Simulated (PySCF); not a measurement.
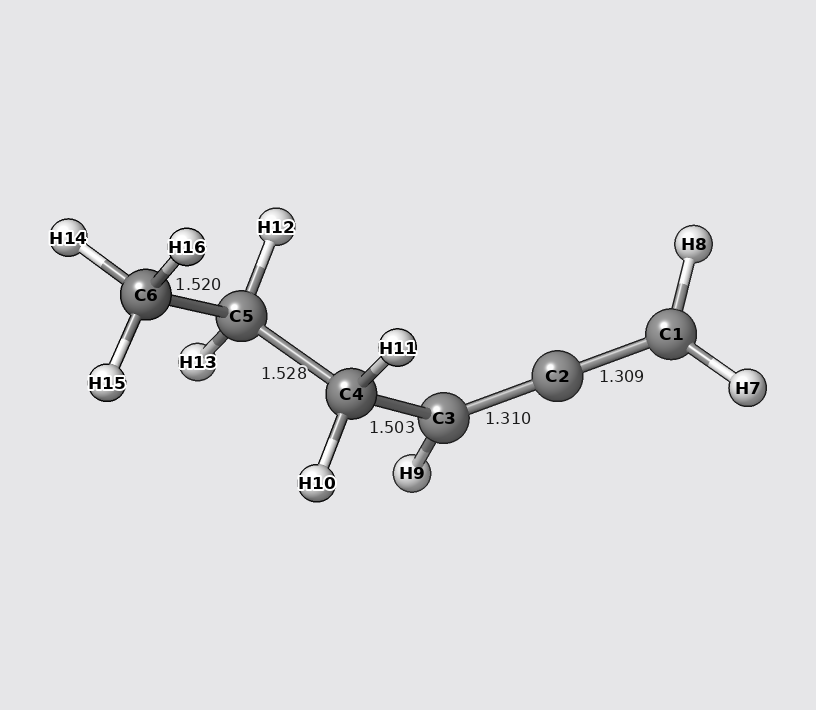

The numbers beside the sticks are distances in Å. Sticks don't show bond order. Computed geometry: PBE0-D3(BJ)/def2-SVP optimisation. No frequency run is at hand to confirm it as a minimum.

Q: Assign a bond order to each marked bond.

A: C1–C2 double; C2–C3 double; C3–C4 single; C4–C5 single; C5–C6 single.

Q: Give the structure as SMILES.

A: C=C=CCCC

Timing: the PBE0-D3(BJ)/def2-SVP geometry optimisation behind this (16 atoms in its input) took 22 s on one thread (processor not recorded).
